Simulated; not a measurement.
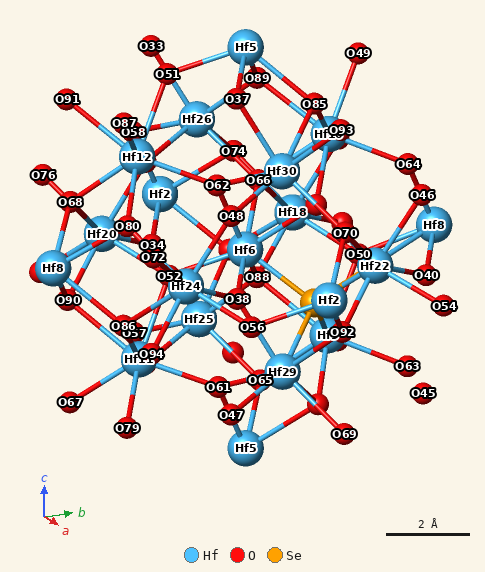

A defect cell of composition Hf32O63Se (cell charge +1), before the relaxation. A ball-and-stick model of the atoms within 5.8 Å of the atom that moves most (axes of the cell of the calculation (origin shifted)), seen slightly off an axis.

Computed with an electronic-structure code, DFT, PBEsol, PAW, plane waves.

Settings: plane-wave cutoff 420 eV; k-point mesh 1 × 1 × 1; mesh shifted by (0.25, 0.25, 0.25); collinear spin; atoms relaxed in a fixed cell; force threshold 0.03 eV/Å; at most 80 steps.

```xyz
96
Lattice="10.4566 0.0000 0.0000 0.0000 10.0346 0.0000 0.0000 0.0000 10.0831" Properties=species:S:1:pos:R:3 pbc="T T T"
Hf    0.1682    1.3538    1.2359
Hf    0.1409    1.3369    6.3208
Hf    0.1701    6.3517    1.2238
Hf    0.1753    6.3736    6.2892
Hf    5.4079    1.3465    1.2749
Hf    5.3877    1.3410    6.2681
Hf    5.3824    6.3286    1.2419
Hf    5.3899    6.3182    6.3493
Hf    5.0678    3.6510    3.7799
Hf    5.0347    3.6953    8.8277
Hf    5.0638    8.7171    3.7163
Hf    5.0466    8.6754    8.8137
Hf   10.3447    3.6833    3.7827
Hf   10.2872    3.6829    8.7999
Hf   10.2882    8.6937    3.7727
Hf   10.2919    8.7311    8.8214
Hf    2.7956    3.6758    1.2545
Hf    2.7979    3.6927    6.2820
Hf    2.7674    8.7414    1.2461
Hf    2.8054    8.7040    6.2949
Hf    8.0221    3.6687    1.2432
Hf    8.0319    3.6397    6.2888
Hf    8.0047    8.7155    1.2723
Hf    8.0365    8.6887    6.3118
Hf    2.4832    1.3664    3.7731
Hf    2.4350    1.3291    8.7890
Hf    2.4255    6.3437    3.7513
Hf    2.4259    6.3160    8.8248
Hf    7.6856    1.3473    3.7854
Hf    7.6847    1.3335    8.8242
Hf    7.6530    6.3597    3.7501
Hf    7.6499    6.3510    8.7751
O     1.9084    0.3450    0.5242
O     1.9156    0.3639    5.6089
O     1.8993    5.3894    0.5661
O     1.9213    5.3744    5.6132
O     7.1623    0.3571    0.5383
O     7.1525    0.3783    5.5827
O     7.1425    5.3766    0.5405
O     7.1472    5.3583    5.6349
O     3.3194    4.6605    3.0937
O     3.3264    4.6746    8.1626
O     3.2939    9.6496    3.0529
O     3.3068    9.6445    8.1300
O     8.5363    4.6842    3.0893
O     8.5308    4.6494    8.0851
O     8.5057    9.6736    3.1013
O     8.5547    9.6542    8.1080
O     4.5332    4.6834    0.5337
O     4.5402    4.6839    5.5688
O     4.5272    9.6882    0.5627
O     4.5840    9.7101    5.5868
O     9.7876    4.6419    0.5550
O     9.7667    4.6983    5.6121
O     9.7450    9.6931    0.5391
O     9.7574    9.6816    5.6176
O     0.6986    0.4114    3.0777
O     0.6927    0.3812    8.1342
O     0.6791    5.3731    3.0941
O     0.6995    5.3617    8.1364
O     5.9436    0.3927    3.0591
O     5.9001    0.3762    8.1179
O     5.9458    5.3740    3.0363
O     5.9326    5.3936    8.1163
O     3.9951    2.3364    2.5142
O     4.0273    2.2669    7.5661
O     3.9898    7.3550    2.5062
O     4.0276    7.3491    7.5570
O     9.2238    2.3133    2.5057
O     9.2095    2.3374    7.5624
O     9.2177    7.3284    2.4847
O     9.2618    7.3079    7.5041
O     1.3916    2.7257    2.5027
O     1.4078    2.7313    7.5816
O     1.3690    7.7914    2.5423
O     1.4333    7.7293    7.5333
O     6.5997    2.7428    2.5335
O     6.6080    2.6927    7.5566
O     6.6371    7.7289    2.5013
O     6.5820    7.7611    7.5529
O     1.2348    2.6938    5.0550
O     1.1747    2.7114    0.0061
O     1.2180    7.7523    5.0303
O     1.2206    7.7202   10.0495
O     6.4260    2.7158   10.0552
O     6.4597    7.7109    5.0282
O     6.4474    7.7262    0.0271
O     3.7875    2.3303    5.0531
O     3.8309    2.3166   10.0815
O     3.8296    7.3617    5.0397
O     3.8475    7.3270    0.0078
O     9.0955    2.3155    5.0382
O     9.0483    2.2953    0.0227
O     9.0770    7.3325    5.0303
O     9.0723    7.3167    0.0212
Se    6.4582    2.7112    5.0510
```

> What does the optimiser find from here?

Over 10 geometry steps the energy falls by 7.908 eV per cell of the calculation. The largest force component goes from 8 to 0.02 eV/Å. Hf6 moves most: 0.57 Å along [−1 −3 3]. By element the largest moves are Hf 0.57 Å, Se 0.48 Å, O 0.36 Å. The cell doesn't change. Some distances before and after: Hf6–Hf9 3.410 → 4.294 Å, Hf6–O44 3.285 → 2.448 Å, Hf6–O88 2.240 → 2.953 Å, Hf29–Se96 2.229 → 2.757 Å. New bonds form, among them: Hf6–O44 (3.29 → 2.45 Å). Bonds break, among them: Hf6–O88 (2.24 → 2.95 Å). Bond angles that change, for instance: O66–Hf6–Se96 113.4° → 82.8°, O52–Hf6–O62 90.9° → 115.8°, Hf6–O66–Hf26 128.4° → 109.3°.

History of the run:

| step | E − E(0), meV/atom | largest force component, eV/Å |
| --- | --- | --- |
| 0 | 0.00 | 7.9623 |
| 1 | -56.76 | 3.1591 |
| 2 | -77.27 | 0.7112 |
| 3 | -79.65 | 0.5614 |
| 4 | -80.99 | 0.4823 |
| 5 | -81.80 | 0.2673 |
| 6 | -82.14 | 0.1400 |
| 7 | -82.26 | 0.0942 |
| 8 | -82.32 | 0.1642 |
| 9 | -82.36 | 0.0324 |
| 10 | -82.37 | 0.0201 |

After the run, drawn alike:

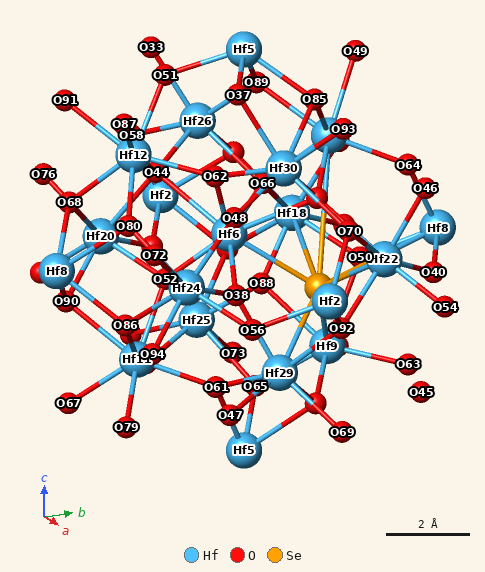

Limits of the set-up: the cell is charged, on a uniform background, and energies carry no finite-size correction.

Timing: the PBEsol relaxation behind this (96 atoms in its input) took 16 s of wall time on one NVIDIA GB200 GPU, with 8 threads of Arm Neoverse V2. The command was `dft run in.yaml --threads 8 --pin off --max-ram 118750MiB --runs-dir r --events-out ev --progress --plain --backend cuda --devices 0, --max-vram 170GiB`. The host was shared, and the program was a development build.
